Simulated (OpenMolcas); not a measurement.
# X3LYP/3-21G run of C2H3FO (SMILES FC1CO1)

Wanted: a structure relaxation of C2H3FO. 

The calculation is run with OpenMolcas 26.06.

4 further runs of the same task are left out: 4 set aside as unsound or not needed.

## Step 1: The system as given

The species is C2H3FO (7 atoms), meant as a singlet with charge 0. As SMILES, `FC1CO1`. The shape is that of a PBE0-D4/def2-TZVP optimisation. The run starts from this shape.

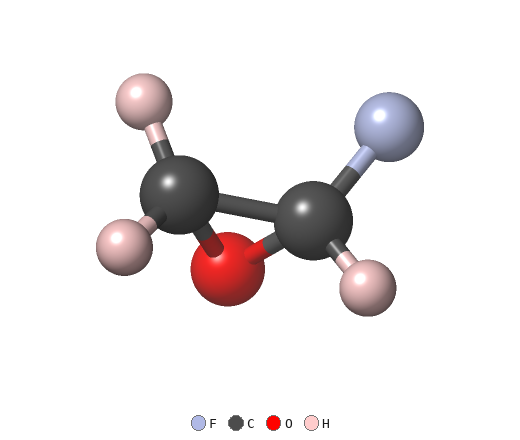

Viewed from a chosen angle; fluorine light blue, carbon dark grey, oxygen red, hydrogen pink.

## Step 2: A geometry optimisation at X3LYP/3-21G

Input file mol.inp:

```
* C2H3FO Kohn-Sham DFT
>>> EXPORT MOLCAS_PRINT=2
&GATEWAY
BasisSet
F.3-21G....
F1 -1.230100 -1.269700 -0.057100 angstrom
End of Basis
BasisSet
C.3-21G....
C2 -0.627800 -0.077500 -0.262000 angstrom
C3 0.671400 0.163600 0.333400 angstrom
End of Basis
BasisSet
O.3-21G....
O4 0.484900 -0.107900 -1.067700 angstrom
End of Basis
BasisSet
H.3-21G....
H5 -1.366000 0.696000 -0.457000 angstrom
H6 0.995700 1.172200 0.572500 angstrom
H7 1.133100 -0.644700 0.892200 angstrom
End of Basis
>>> EXPORT MOLCAS_MAXITER=40
>>> Do While
&SEWARD
&SCF
KSDFT
HYB_GGA_XC_X3LYP
PrOrbitals
0
&SLAPAF
>>> EndDo
```

Run with:

```
$ export MOLCAS_MEM=1860
$ pymolcas mol.inp > mol.log
```

What it wrote:

```text
--- Start Module: gateway ---
[...]
--- Stop Module: gateway /rc=_RC_ALL_IS_WELL_ ---
[...]
      Basis functions           42
[...]
       Convergence after  11 Iterations
[...]
::    Total KS-DFT energy                            -251.5241229141
[...]
 *              Molecular gradients               *
 **************************************************
  Irreducible representation: a
 ------------------------------------------------------------------------------------------
                              X                       Y                       Z
 ------------------------------------------------------------------------------------------
  F1                1.51394018175193E-02    2.58607406205993E-02   -6.93208866708339E-03
  C2                3.84080940736298E-02   -1.62420013238487E-02   -9.60048958762050E-03
  C3               -2.06822297389051E-02   -1.31146840974279E-02   -4.37980319205362E-02
  O4               -3.08874947104218E-02    6.38319486452998E-03    6.65488660312281E-02
  H5               -3.39208586830697E-03   -2.48971833838496E-03   -2.86804997919432E-03
  H6                5.67948354155412E-04    8.60104082332391E-04   -1.79672302572054E-03
  H7                8.46366072330795E-04   -1.25763580779559E-03   -1.55348285102264E-03
 ------------------------------------------------------------------------------------------
[...]
--- Start Module: slapaf ---
[...]
 Geometry is converged in   6 iterations to a Minimum Structure
*****************************************************************************************************************
*****************************************************************************************************************
++ Geometry section
********************************************************************************
  Geometrical information of the final structure
********************************************************************************
  NOTE: on convergence the final predicted structure will be printed here.
  This is not identical to the structure printed in the head of the output.
 *********************************************************
[...]
--- Stop Module: slapaf /rc=_RC_INVOKED_OTHER_MODULE_ ---
--- Start Module: last_energy ---
[...]
       Convergence after   3 Iterations
[...]
::    Total KS-DFT energy                            -251.5315715678
[...]
      Total spin, S                                     0.0000000000
[...]
      Total electronic charge=   32.000000
      Total            charge=   -0.000000
[...]
      Dipole Moment (debye):
      Origin of the operator (angstrom)=   -0.2345   -0.3891   -0.2734
                   X= -6.9697E-02               Y=  1.6171E+00               Z=  1.8244E+00           Total=  2.4390E+00
      Quadrupole Moment (debye*angstrom):
[...]
--- Stop Module: last_energy /rc=_RC_ALL_IS_WELL_ ---
[...]
```

Wall time 26 s (1 thread of Arm Neoverse V1, shared host); peak memory 0.38 GiB.

Step by step:

```
step  energy from the first frame kept (eV)  largest force (eV/Å)
   0                                 0.0000                3.7870
   1                                -0.1475                1.9611
   2                                -0.1998                0.2747
   3                                -0.2023                0.1177
   4                                -0.2026                0.0392
   5                                -0.2027                0.0040
```

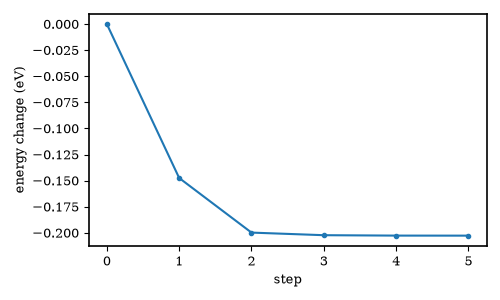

Energy along the run.

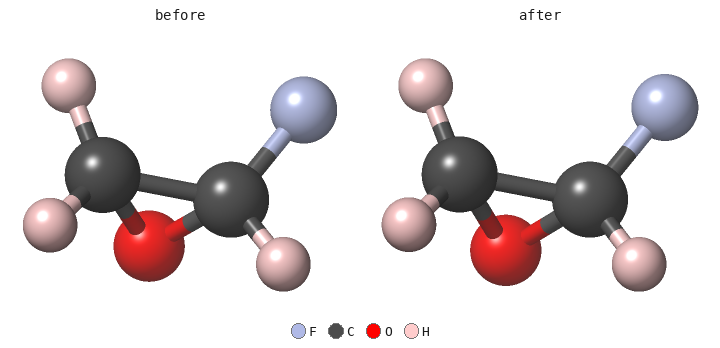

Before and after, at one scale.

After the run. Bond lengths: F1–C2 1.381 Å, C2–C3 1.474 Å, C2–O4 1.446 Å, C2–H5 1.084 Å, C3–H6 1.084 Å, C3–H7 1.083 Å. Angles: F1–C2–C3 119.2°, F1–C2–O4 116.5°, C3–C2–O4 62.9°, F1–C2–H5 111.8°, C3–C2–H5 121.7°, O4–C2–H5 116.2°, C2–C3–H6 120.2°, C2–C3–H7 117.8°, H6–C3–H7 117.5°. A long bond or contact: C3–O4 1.525 Å.

## Step 3: What came out

At X3LYP/3-21G:

| quantity | value |
| --- | --- |
| total energy at the end | -251.53157 Eh |
| dipole moment | 2.44 D |
| HOMO energy | -7.80 eV |
| LUMO energy | 2.08 eV |
| HOMO–LUMO gap | 9.88 eV |

What this shows: At the final geometry: Bond lengths: F1–C2 1.381 Å, C2–C3 1.474 Å, C2–O4 1.446 Å, C2–H5 1.084 Å, C3–H6 1.084 Å, C3–H7 1.083 Å. Angles: F1–C2–C3 119.2°, F1–C2–O4 116.5°, C3–C2–O4 62.9°, F1–C2–H5 111.8°, C3–C2–H5 121.7°, O4–C2–H5 116.2°, C2–C3–H6 120.2°, C2–C3–H7 117.8°, H6–C3–H7 117.5°. A long bond or contact: C3–O4 1.525 Å. The optimisation took 5 steps and changed the energy by -0.203 eV. Mulliken charges run from -0.44 on O4 to +0.29 on C2.
